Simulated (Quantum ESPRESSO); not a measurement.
# Ga2S2, 2 layers, AA' stacking: a series in the field along the normal, part 3 of 4

Wanted: a table for Ga2S2, 2 layers, AA' stacking against the field along the normal, and what can be fitted to it.

Quantum ESPRESSO 7.5; plane-wave DFT, PBE, GBRV ultrasoft pseudopotentials.

So far. Step 2 (Relaxing cell and ions of the reference):  The last row is no step: it is a fresh SCF in the final cell with a new plane-wave basis, -0 meV from the row before.

## 5. Band structure, 0 V/Å

Bands along a path place the edges.

Input file m0.bands.in:

```
&control
  prefix = 'm0.bands'
  outdir = './out'
  pseudo_dir = './pseudo'
  calculation = 'bands'
  tefield = .true.
  dipfield = .true.
/
&system
  ibrav = 0
  nat = 8
  ntyp = 2
  ecutwfc = 40
  ecutrho = 200
  occupations = 'smearing'
  smearing = 'fd'
  degauss = 0.002
  edir = 3
  emaxpos = 0.97
  eopreg = 0.04
  eamp = 0.0
  nbnd = 56
/
&electrons
  conv_thr = 1e-07
  mixing_beta = 0.4
  electron_maxstep = 120
  mixing_mode = 'local-TF'
/
ATOMIC_SPECIES
  S   32.0600  s_pbe_v1.4.uspp.F.UPF
  Ga  69.7230  ga_pbe_v1.4.uspp.F.UPF
CELL_PARAMETERS angstrom
  3.58956031700000 0.00000000000000 0.00000000000000
  -1.79478015800000 3.10865042300000 0.00000000000000
  0.00000000000000 0.00000000000000 29.07750322100000
ATOMIC_POSITIONS crystal
  S   0.333333333300 0.666666666700 0.286504982100
  Ga  0.000000000000 0.000000000000 0.324155604500
  Ga  0.000000000000 0.000000000000 0.408438148000
  S   0.333333333300 0.666666666700 0.445968857800
  S   0.000000000000 0.000000000000 0.554031142200
  Ga  0.333333333300 0.666666666700 0.591561852000
  Ga  0.333333333300 0.666666666700 0.675844395500
  S   0.000000000000 0.000000000000 0.713495017900
K_POINTS crystal_b
4
  0.0000000000 0.0000000000 0.0000000000 10
  0.5000000000 0.0000000000 0.0000000000 10
  0.3333333333 0.3333333333 0.0000000000 10
  0.0000000000 0.0000000000 0.0000000000 1
```

Started as:

```sh
cp -r out/m0.scf.save out/m0.bands.save
cp out/m0.scf.xml out/m0.bands.xml
OMP_NUM_THREADS=1 mpirun -n 4 pw.x -nk 4 -in m0.bands.in > m0.bands.out
```

Output:

```text
[banner, memory and clock lines left out]
Program PWSCF v.7.5 starts

          URL

     Presently no symmetry can be used with electric field

     Atomic positions and unit cell read from directory:
     ./out/m0.bands.save/

     G-vector sticks info

     bravais-lattice index     =            0
     lattice parameter (alat)  =       6.7833  a.u.
     unit-cell volume          =    2189.6104 (a.u.)^3
     number of atoms/cell      =            8
     number of atomic types    =            2
     number of electrons       =       100.00
     number of Kohn-Sham states=           56
     kinetic-energy cutoff     =      40.0000  Ry
     charge density cutoff     =     200.0000  Ry
     Exchange-correlation=  SLA  PW   PBX  PBC
                           (   1   4   3   4   0   0   0)

     celldm(1)=   6.783286  celldm(2)=   0.000000  celldm(3)=   0.000000
     celldm(4)=   0.000000  celldm(5)=   0.000000  celldm(6)=   0.000000

     crystal axes: (cart. coord. in units of alat)
               a(1) = (   1.000000   0.000000   0.000000 )
               a(2) = (  -0.500000   0.866025   0.000000 )
               a(3) = (   0.000000   0.000000   8.100575 )

     reciprocal axes: (cart. coord. in units 2 pi/alat)
               b(1) = (  1.000000  0.577350 -0.000000 )
               b(2) = (  0.000000  1.154701  0.000000 )
               b(3) = (  0.000000 -0.000000  0.123448 )

     PseudoPot. # 1 for S  read from file:
     ./pseudo/s_pbe_v1.4.uspp.F.UPF
     Pseudo is Ultrasoft + core correction, Zval =  6.0
     Generated by new atomic code, or converted to UPF format
     Using radial grid of  907 points,  6 beta functions with:
                l(1) =   0
                l(2) =   0
                l(3) =   1
                l(4) =   1
                l(5) =   2
                l(6) =   2
     Q(r) pseudized with  8 coefficients,  rinner =    1.300   1.300   1.300
                                                       1.300   1.300

     PseudoPot. # 2 for Ga read from file:
     ./pseudo/ga_pbe_v1.4.uspp.F.UPF
     Pseudo is Ultrasoft + core correction, Zval = 19.0
     Generated by new atomic code, or converted to UPF format
     Using radial grid of  871 points,  6 beta functions with:
                l(1) =   0
                l(2) =   0
                l(3) =   1
                l(4) =   1
                l(5) =   2
                l(6) =   2
     Q(r) pseudized with  8 coefficients,  rinner =    1.250   1.250   1.250
                                                       1.250   1.250

     atomic species   valence    mass     pseudopotential
     S                 6.00    32.06000     S ( 1.00)
     Ga               19.00    69.72300     Ga( 1.00)

     No symmetry found

   Cartesian axes

     site n.     atom                  positions (alat units)
         1        S      tau(   1) = (   0.0000000   0.5773503   2.3208551  )
         2        Ga     tau(   2) = (   0.0000000   0.0000000   2.6258468  )
         3        Ga     tau(   3) = (   0.0000000   0.0000000   3.3085839  )
         4        S      tau(   4) = (   0.0000000   0.5773503   3.6126043  )
         5        S      tau(   5) = (   0.0000000   0.0000000   4.4879709  )
         6        Ga     tau(   6) = (   0.0000000   0.5773503   4.7919913  )
         7        Ga     tau(   7) = (   0.0000000   0.5773503   5.4747283  )
         8        S      tau(   8) = (   0.0000000   0.0000000   5.7797200  )

     number of k points=    31  Fermi-Dirac smearing, width (Ry)=  0.0020
                       cart. coord. in units 2pi/alat
        k(    1) = (   0.0000000   0.0000000   0.0000000), wk =   0.0645161
        k(    2) = (   0.0500000   0.0288675   0.0000000), wk =   0.0645161
        k(    3) = (   0.1000000   0.0577350   0.0000000), wk =   0.0645161
        k(    4) = (   0.1500000   0.0866025   0.0000000), wk =   0.0645161
        k(    5) = (   0.2000000   0.1154701   0.0000000), wk =   0.0645161
        k(    6) = (   0.2500000   0.1443376   0.0000000), wk =   0.0645161
        k(    7) = (   0.3000000   0.1732051   0.0000000), wk =   0.0645161
        k(    8) = (   0.3500000   0.2020726   0.0000000), wk =   0.0645161
        k(    9) = (   0.4000000   0.2309401   0.0000000), wk =   0.0645161
        k(   10) = (   0.4500000   0.2598076   0.0000000), wk =   0.0645161
        k(   11) = (   0.5000000   0.2886751   0.0000000), wk =   0.0645161
        k(   12) = (   0.4833333   0.3175426   0.0000000), wk =   0.0645161
        k(   13) = (   0.4666667   0.3464102   0.0000000), wk =   0.0645161
        k(   14) = (   0.4500000   0.3752777   0.0000000), wk =   0.0645161
        k(   15) = (   0.4333333   0.4041452   0.0000000), wk =   0.0645161
        k(   16) = (   0.4166667   0.4330127   0.0000000), wk =   0.0645161
        k(   17) = (   0.4000000   0.4618802   0.0000000), wk =   0.0645161
        k(   18) = (   0.3833333   0.4907477   0.0000000), wk =   0.0645161
        k(   19) = (   0.3666667   0.5196152   0.0000000), wk =   0.0645161
        k(   20) = (   0.3500000   0.5484828   0.0000000), wk =   0.0645161
        k(   21) = (   0.3333333   0.5773503   0.0000000), wk =   0.0645161
        k(   22) = (   0.3000000   0.5196152   0.0000000), wk =   0.0645161
        k(   23) = (   0.2666667   0.4618802   0.0000000), wk =   0.0645161
        k(   24) = (   0.2333333   0.4041452   0.0000000), wk =   0.0645161
        k(   25) = (   0.2000000   0.3464102   0.0000000), wk =   0.0645161
        k(   26) = (   0.1666667   0.2886751   0.0000000), wk =   0.0645161
        k(   27) = (   0.1333333   0.2309401   0.0000000), wk =   0.0645161
        k(   28) = (   0.1000000   0.1732051   0.0000000), wk =   0.0645161
        k(   29) = (   0.0666667   0.1154701   0.0000000), wk =   0.0645161
        k(   30) = (   0.0333333   0.0577350   0.0000000), wk =   0.0645161
        k(   31) = (   0.0000000   0.0000000   0.0000000), wk =   0.0645161

     Dense  grid:   104611 G-vectors     FFT dimensions: (  32,  32, 250)

     Smooth grid:    74963 G-vectors     FFT dimensions: (  27,  27, 225)

     Check: negative core charge=   -0.000001

     The potential is recalculated from file :
     ./out/m0.bands.save/charge-density

     negative rho (up, down):  4.175E-04 0.000E+00

     Adding external electric field

     Computed dipole along edir(3) :
        Dipole                0.0000 Ry au,          0.0000 Debye
        Dipole field          0.0000 Ry au,

        Potential amp.       -0.0000 Ry
        Total length         52.7506 bohr

     Starting wfcs are   64 randomized atomic wfcs

     Band Structure Calculation
     Davidson diagonalization with overlap

     ethr =  1.00E-10,  avg # of iterations = 54.3

[...]
-13.7334 -13.7332 -13.6778 -13.6776 -13.6009 -13.6008 -13.5623 -13.5622
   -13.5499 -13.5498 -13.4831 -13.4829 -13.4593 -13.4592 -13.3193 -13.3192
   -11.0816 -11.0505 -10.9572 -10.9409  -6.2258  -6.1959  -5.3683  -5.3351
    -3.5153  -3.4244  -3.0857  -2.9892  -2.1412  -1.8830  -1.3174  -1.2328
    -0.9025  -0.7417   3.1803   3.3532   4.0367   4.2244   5.3075   5.4425

          k = 0.3667 0.5196 0.0000 (  9365 PWs)   bands (ev):

   -93.1949 -93.1948 -93.1946 -93.1946 -93.1793 -93.1792 -93.1791 -93.1790
   -93.1530 -93.1530 -93.1317 -93.1316 -13.9547 -13.9536 -13.8845 -13.8838
   -13.7331 -13.7329 -13.6798 -13.6795 -13.5975 -13.5975 -13.5649 -13.5648
   -13.5512 -13.5511 -13.4798 -13.4796 -13.4624 -13.4623 -13.3188 -13.3187
   -11.0421 -11.0196 -10.9243 -10.9129  -6.2006  -6.1790  -5.3350  -5.3116
    -3.6724  -3.5756  -3.2571  -3.1592  -2.0459  -1.8303  -1.2864  -1.2484
    -0.9056  -0.7879   3.0794   3.3007   4.1432   4.2659   5.3123   5.4403

          k = 0.3500 0.5485 0.0000 (  9395 PWs)   bands (ev):

   -93.1948 -93.1948 -93.1948 -93.1947 -93.1793 -93.1792 -93.1792 -93.1792
   -93.1531 -93.1530 -93.1317 -93.1316 -13.9545 -13.9539 -13.8849 -13.8846
   -13.7329 -13.7327 -13.6810 -13.6807 -13.5952 -13.5952 -13.5668 -13.5667
   -13.5518 -13.5517 -13.4771 -13.4769 -13.4650 -13.4649 -13.3185 -13.3184
   -11.0120 -10.9999 -10.9002 -10.8942  -6.1855  -6.1740  -5.3149  -5.3028
    -3.7707  -3.6716  -3.3631  -3.2641  -1.9420  -1.8105  -1.2677  -1.2620
    -0.9036  -0.8408   3.0103   3.2549   4.2177   4.2760   5.3452   5.4241

          k = 0.3333 0.5774 0.0000 (  9417 PWs)   bands (ev):

   -93.1949 -93.1949 -93.1948 -93.1948 -93.1793 -93.1793 -93.1792 -93.1792
   -93.1531 -93.1530 -93.1317 -93.1317 -13.9543 -13.9543 -13.8850 -13.8850
   -13.7328 -13.7327 -13.6814 -13.6812 -13.5944 -13.5944 -13.5674 -13.5674
   -13.5520 -13.5519 -13.4759 -13.4757 -13.4661 -13.4660 -13.3183 -13.3183
   -10.9965 -10.9965 -10.8892 -10.8891  -6.1780  -6.1779  -5.3058  -5.3058
    -3.8037  -3.7040  -3.3981  -3.2986  -1.8508  -1.8507  -1.2642  -1.2642
    -0.8846  -0.8846   2.9860   3.2370   4.2595   4.2596   5.3893   5.3893

          k = 0.3000 0.5196 0.0000 (  9381 PWs)   bands (ev):

   -93.1949 -93.1948 -93.1947 -93.1947 -93.1793 -93.1792 -93.1792 -93.1791
   -93.1531 -93.1530 -93.1317 -93.1316 -13.9540 -13.9528 -13.8839 -13.8831
   -13.7332 -13.7330 -13.6800 -13.6798 -13.5968 -13.5967 -13.5658 -13.5657
   -13.5517 -13.5516 -13.4793 -13.4790 -13.4628 -13.4627 -13.3191 -13.3191
   -11.0559 -11.0289 -10.9351 -10.9212  -6.1771  -6.1520  -5.3040  -5.2796
    -3.6831  -3.5848  -3.2752  -3.1778  -2.1061  -1.8529  -1.2957  -1.2277
    -0.8831  -0.7403   3.0807   3.3148   4.1869   4.2794   5.2605   5.4615

          k = 0.2667 0.4619 0.0000 (  9357 PWs)   bands (ev):

   -93.1948 -93.1948 -93.1946 -93.1946 -93.1793 -93.1792 -93.1791 -93.1790
   -93.1531 -93.1530 -93.1317 -93.1316 -13.9505 -13.9478 -13.8786 -13.8770
   -13.7345 -13.7342 -13.6765 -13.6763 -13.6007 -13.6006 -13.5642 -13.5641
   -13.5519 -13.5518 -13.4841 -13.4838 -13.4578 -13.4577 -13.3223 -13.3223
   -11.2154 -11.1639 -11.0695 -11.0394  -6.0981  -6.0508  -5.2053  -5.1574
    -3.3692  -3.2737  -2.9672  -2.8751  -2.4698  -2.1283  -1.4319  -1.1754
    -0.6953  -0.4792   3.3288   3.5246   4.1390   4.2993   5.0885   5.4706

          k = 0.2333 0.4041 0.0000 (  9347 PWs)   bands (ev):

   -93.1949 -93.1948 -93.1945 -93.1945 -93.1793 -93.1792 -93.1790 -93.1789
   -93.1530 -93.1529 -93.1317 -93.1316 -13.9415 -13.9374 -13.8675 -13.8648
   -13.7365 -13.7361 -13.6721 -13.6719 -13.6035 -13.6034 -13.5656 -13.5655
   -13.5537 -13.5536 -13.4876 -13.4873 -13.4533 -13.4532 -13.3290 -13.3289
   -11.4622 -11.3927 -11.2855 -11.2396  -5.9100  -5.8521  -4.9508  -4.8819
    -2.9330  -2.8399  -2.8144  -2.5528  -2.4677  -2.4529  -1.6365  -1.2374
    -0.3675  -0.1991   3.6404   3.7920   4.1658   4.3605   4.9749   5.4467

          k = 0.2000 0.3464 0.0000 (  9327 PWs)   bands (ev):

   -93.1948 -93.1947 -93.1945 -93.1944 -93.1792 -93.1791 -93.1789 -93.1789
   -93.1530 -93.1529 -93.1317 -93.1316 -13.9258 -13.9204 -13.8492 -13.8455
   -13.7388 -13.7381 -13.6681 -13.6679 -13.6043 -13.6042 -13.5704 -13.5703
   -13.5580 -13.5579 -13.4894 -13.4889 -13.4495 -13.4494 -13.3398 -13.3398
   -11.7615 -11.6808 -11.5543 -11.4956  -5.6576  -5.6150  -4.5415  -4.4566
    -3.0306  -2.6824  -2.4275  -2.3387  -2.0892  -2.0108  -1.8578  -1.3595
    -0.0223   0.0341   3.8981   4.0281   4.2478   4.4235   5.0520   5.4802

          k = 0.1667 0.2887 0.0000 (  9327 PWs)   bands (ev):

   -93.1947 -93.1947 -93.1945 -93.1944 -93.1792 -93.1791 -93.1789 -93.1788
   -93.1531 -93.1529 -93.1317 -93.1316 -13.9033 -13.8968 -13.8230 -13.8183
   -13.7402 -13.7393 -13.6654 -13.6652 -13.6030 -13.6030 -13.5779 -13.5778
   -13.5645 -13.5644 -13.4897 -13.4890 -13.4464 -13.4463 -13.3553 -13.3552
   -12.0755 -11.9883 -11.8406 -11.7726  -5.4559  -5.4425  -4.0175  -3.9318
    -2.9928  -2.6962  -2.0435  -1.9063  -1.8227  -1.6143  -1.5549  -1.4819
     0.1823   0.2778   4.0795   4.1990   4.3304   4.4278   5.2994   5.5634

          k = 0.1333 0.2309 0.0000 (  9341 PWs)   bands (ev):

   -93.1947 -93.1946 -93.1944 -93.1944 -93.1791 -93.1791 -93.1789 -93.1788
   -93.1531 -93.1530 -93.1317 -93.1316 -13.8757 -13.8690 -13.7887 -13.7828
   -13.7385 -13.7374 -13.6648 -13.6646 -13.6003 -13.6002 -13.5869 -13.5869
   -13.5721 -13.5720 -13.4895 -13.4885 -13.4439 -13.4438 -13.3750 -13.3748
   -12.3737 -12.2828 -12.1136 -12.0393  -5.4469  -5.3540  -3.4531  -3.4336
    -2.6422  -2.4196  -2.0687  -1.5547  -1.4190  -1.3403  -1.1810  -1.1237
     0.2385   0.4986   4.2733   4.2819   4.3353   4.4336   5.4437   5.5173

          k = 0.1000 0.1732 0.0000 (  9321 PWs)   bands (ev):

   -93.1946 -93.1945 -93.1944 -93.1944 -93.1790 -93.1789 -93.1789 -93.1788
   -93.1531 -93.1529 -93.1317 -93.1316 -13.8476 -13.8420 -13.7480 -13.7400
   -13.7285 -13.7279 -13.6663 -13.6662 -13.5972 -13.5971 -13.5956 -13.5955
   -13.5791 -13.5790 -13.4911 -13.4895 -13.4420 -13.4419 -13.3979 -13.3978
   -12.6344 -12.5411 -12.3500 -12.2714  -5.5376  -5.3817  -3.1836  -2.9822
    -2.0455  -1.8943  -1.7578  -1.4465  -1.0111  -0.9372  -0.8207  -0.7731
     0.2233   0.6300   4.0195   4.1416   4.6093   4.6618   5.2842   5.2951

          k = 0.0667 0.1155 0.0000 (  9321 PWs)   bands (ev):

   -93.1945 -93.1944 -93.1944 -93.1944 -93.1789 -93.1788 -93.1788 -93.1788
   -93.1531 -93.1530 -93.1318 -93.1316 -13.8270 -13.8233 -13.7140 -13.7090
   -13.6934 -13.6899 -13.6692 -13.6691 -13.6044 -13.6044 -13.5929 -13.5928
   -13.5844 -13.5843 -13.5001 -13.4970 -13.4407 -13.4406 -13.4206 -13.4205
   -12.8416 -12.7460 -12.5324 -12.4510  -5.6471  -5.4544  -3.1626  -2.7409
    -1.3480  -1.2574  -1.1738  -1.0758  -0.7146  -0.6444  -0.5582  -0.5185
     0.1641   0.6830   3.5777   3.8156   4.6281   4.7175   5.1920   5.2854

          k = 0.0333 0.0577 0.0000 (  9303 PWs)   bands (ev):

   -93.1944 -93.1944 -93.1943 -93.1943 -93.1788 -93.1788 -93.1787 -93.1787
   -93.1530 -93.1529 -93.1318 -93.1316 -13.8172 -13.8148 -13.6861 -13.6844
   -13.6718 -13.6717 -13.6437 -13.6404 -13.6100 -13.6100 -13.5902 -13.5901
   -13.5875 -13.5874 -13.5241 -13.5177 -13.4399 -13.4398 -13.4354 -13.4353
   -12.9794 -12.8812 -12.6478 -12.5647  -5.7269  -5.5161  -3.1952  -2.6719
    -0.7221  -0.7076  -0.5949  -0.5921  -0.5391  -0.4715  -0.4020  -0.3674
     0.0702   0.6775   3.1102   3.4332   4.2139   4.3117   5.5593   5.6254

          k = 0.0000 0.0000 0.0000 (  9279 PWs)   bands (ev):

   -93.1943 -93.1943 -93.1943 -93.1943 -93.1788 -93.1788 -93.1787 -93.1787
   -93.1530 -93.1529 -93.1317 -93.1316 -13.8146 -13.8127 -13.6729 -13.6729
   -13.6728 -13.6728 -13.6120 -13.6120 -13.6120 -13.6120 -13.5885 -13.5885
   -13.5884 -13.5884 -13.5481 -13.5370 -13.4396 -13.4396 -13.4395 -13.4395
   -13.0289 -12.9294 -12.6873 -12.6036  -5.7556  -5.5393  -3.2110  -2.6608
    -0.4831  -0.4831  -0.4153  -0.4153  -0.3507  -0.3507  -0.3180  -0.3180
    -0.0265   0.6565   2.8865   3.2495   4.0036   4.1033   5.7521   5.7521

     XML data file, pseudopotentials, collected wavefunctions

                                        0.00s GPU  (     636 calls)
```

It took 1.9 min on 4 MPI ranks of Arm Neoverse V1, shared host; peak memory 0.6 GiB.

This step gave:

```
valence top, on the run's zero : 0.6858 eV
```

Band numbers count within the set of bands kept for display. Electronic bands along the path, in eV, zero at the highest filled level of the SCF mesh; v1 is the highest filled band, c1 the lowest empty one:

```
point     v4     v3     v2     v1    c1    c2    c3    c4
    Γ  -1.00  -1.00  -0.71  -0.03  2.20  2.56  3.32  3.42
    M  -2.16  -2.04  -1.63  -1.39  2.11  2.27  2.40  2.64
    K  -1.95  -1.95  -1.57  -1.57  2.30  2.55  3.57  3.57
    Γ  -1.00  -1.00  -0.71  -0.03  2.20  2.56  3.32  3.42
```

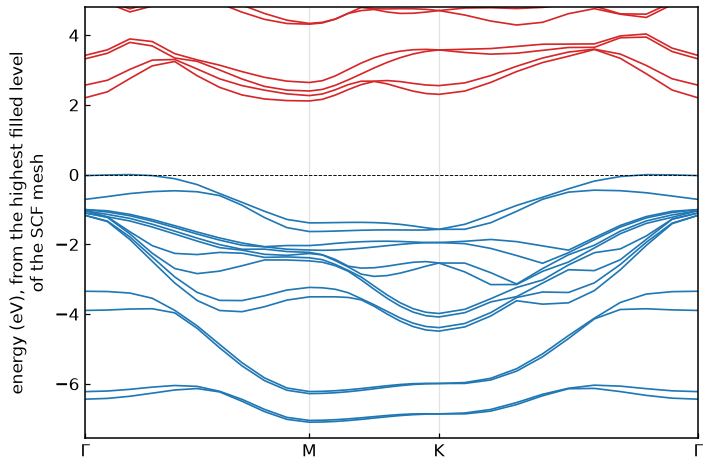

Electronic bands along the path; lines of filled and empty bands in two colours.

Along this path the valence top lies between Γ and M and the conduction bottom at M.

## 6. Self-consistent run, 0.05 V/Å

Input file m1.scf.in:

```
&control
  prefix = 'm1.scf'
  outdir = './out'
  pseudo_dir = './pseudo'
  calculation = 'scf'
  tprnfor = .true.
  tefield = .true.
  dipfield = .true.
/
&system
  ibrav = 0
  nat = 8
  ntyp = 2
  ecutwfc = 40
  ecutrho = 200
  occupations = 'smearing'
  smearing = 'fd'
  degauss = 0.002
  edir = 3
  emaxpos = 0.97
  eopreg = 0.04
  eamp = 0.00097235
  nbnd = 56
/
&electrons
  conv_thr = 1e-09
  mixing_beta = 0.4
  electron_maxstep = 120
  mixing_mode = 'plain'
  startingpot = 'file'
/
ATOMIC_SPECIES
  S   32.0600  s_pbe_v1.4.uspp.F.UPF
  Ga  69.7230  ga_pbe_v1.4.uspp.F.UPF
CELL_PARAMETERS angstrom
  3.58956031700000 0.00000000000000 0.00000000000000
  -1.79478015800000 3.10865042300000 0.00000000000000
  0.00000000000000 0.00000000000000 29.07750322100000
ATOMIC_POSITIONS crystal
  S   0.333333333300 0.666666666700 0.286504982100
  Ga  0.000000000000 0.000000000000 0.324155604500
  Ga  0.000000000000 0.000000000000 0.408438148000
  S   0.333333333300 0.666666666700 0.445968857800
  S   0.000000000000 0.000000000000 0.554031142200
  Ga  0.333333333300 0.666666666700 0.591561852000
  Ga  0.333333333300 0.666666666700 0.675844395500
  S   0.000000000000 0.000000000000 0.713495017900
K_POINTS automatic
  12 12 1 0 0 0
```

Started as:

```sh
cp -r out/m0.scf.save out/m1.scf.save
OMP_NUM_THREADS=1 mpirun -n 4 pw.x -nk 4 -in m1.scf.in > m1.scf.out
```

Output:

```text
[banner, memory and clock lines left out]
Program PWSCF v.7.5 starts
[...]
number of electrons       =       100.00
     number of Kohn-Sham states=           56
     kinetic-energy cutoff     =      40.0000  Ry
     charge density cutoff     =     200.0000  Ry
[...]
number of k points=    74  Fermi-Dirac smearing, width (Ry)=  0.0020
[...]
Dense  grid:   104611 G-vectors     FFT dimensions: (  32,  32, 250)
[...]
The initial density is read from file :
[...]
negative rho (up, down):  4.175E-04 0.000E+00
[...]
Starting wfcs are   64 randomized atomic wfcs
[...]
negative rho (up, down):  4.175E-04 0.000E+00
[...]
estimated scf accuracy    <       0.00395812 Ry
[...]
negative rho (up, down):  4.175E-04 0.000E+00
[...]
estimated scf accuracy    <       0.02141507 Ry
[...]
negative rho (up, down):  4.175E-04 0.000E+00
[...]
estimated scf accuracy    <       0.00000648 Ry
[...]
negative rho (up, down):  4.175E-04 0.000E+00
[...]
estimated scf accuracy    <       0.00000127 Ry
[...]
negative rho (up, down):  4.175E-04 0.000E+00
[...]
estimated scf accuracy    <       0.00000051 Ry
[...]
negative rho (up, down):  4.175E-04 0.000E+00
[...]
estimated scf accuracy    <       0.00000012 Ry
[...]
negative rho (up, down):  4.175E-04 0.000E+00
[...]
estimated scf accuracy    <          5.7E-09 Ry
[...]
negative rho (up, down):  4.175E-04 0.000E+00
[...]
estimated scf accuracy    <          2.1E-09 Ry
[...]
negative rho (up, down):  4.175E-04 0.000E+00
[...]
Computed dipole along edir(3) :
        Dipole                0.0736 Ry au,          0.1870 Debye
        Dipole field          0.0004 Ry au,
        E field amplitude [Ha a.u.]:  9.7235E-04
        Potential amp.        0.0580 Ry
        Total length         52.7506 bohr
[...]
the Fermi energy is     1.5600 ev
!    total energy              =   -1758.13724490 Ry
     estimated scf accuracy    <          6.6E-10 Ry
     smearing contrib. (-TS)   =      -0.00000000 Ry
     internal energy E=F+TS    =   -1758.13724490 Ry
[...]
one-electron contribution =   -8929.63909483 Ry
     hartree contribution      =    4476.12899822 Ry
     xc contribution           =    -228.00353924 Ry
     ewald contribution        =    2923.37650294 Ry
     electric field correction =      -0.00011200 Ry
     convergence has been achieved in   9 iterations
     negative rho (up, down):  4.175E-04 0.000E+00
[...]
Total force =     0.005694     Total SCF correction =     0.000156
[...]
```

Wall time 4.9 min (4 MPI ranks); peak memory 1.3 GiB; 20 min of CPU time.

Numbers from this step:

* free energy: -23920.6758 eV
* Fermi energy: 1.56 eV
* dipole along the normal: 0.03893 e·Å
* valence top, on the run's zero: 0.6958 eV
* conduction bottom, on the run's zero: 2.800 eV
* gap by band count: 2.104 eV

(Continued in part 4 of 4.)

[Logs are printed without paths, hosts, clocks, repeated set-up lines and the standing remarks that a program may print on its own settings, such as how far it seeks lower states.]

[Hosts, paths, dates, database ids (printed as entryN), source tags and the programs' standing remarks are cut or masked in the printed files.]

[Maps of the electrostatic potential energy from the unnamed code leave out the sawtooth potential of an applied field or a dipole correction, so their vacuum need not be flat; planar profiles and work functions include it.]
